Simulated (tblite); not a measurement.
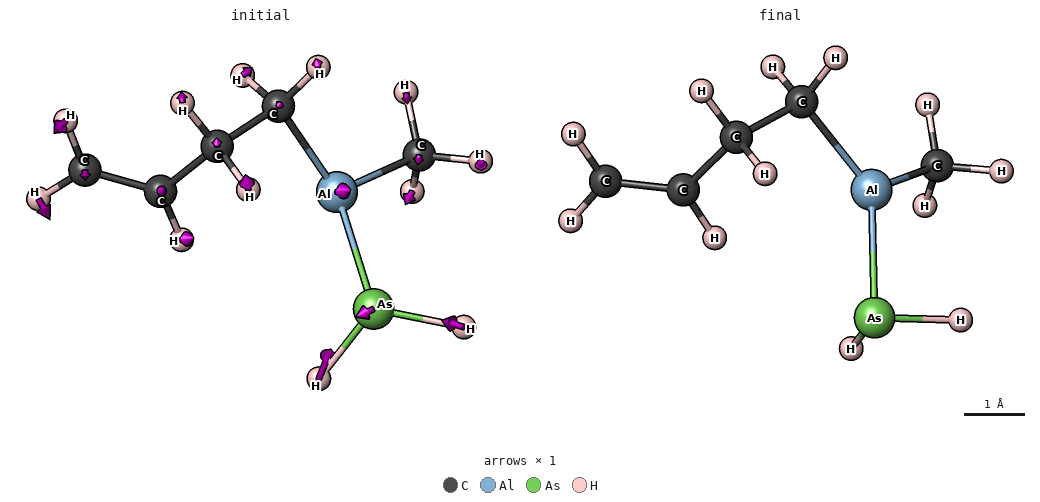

The structure of C5H12AlAs before (left) and after (right) a relaxation, at one scale. The purple arrows give the displacements, at their true length.

A ball-and-stick model, seen at a tilt.

All numbers below come from GFN2-xTB geometry optimisation, gas phase in tblite 0.8.0. 

> What changed between the two?

The energy falls by 31.0 kcal/mol in 116 geometry steps. The largest move after the best rigid fit is that of an H atom, 0.97 Å. Largest moves by element: H 0.97 Å, Al 0.43 Å, As 0.37 Å, C 0.19 Å. Among the contacts that change: As–H 1.552 → 1.518 Å, Al–As 2.458 → 2.424 Å, C–H 1.109 → 1.078 Å, C–H 1.122 → 1.096 Å. Among the angles between lasting bonds that change: Al–As–H 113.1° → 84.6°, H–As–H 115.2° → 88.3°, Al–As–H 107.2° → 82.9°. Cost: 1.8 s on 1 thread of Arm Neoverse N1 (shared host).
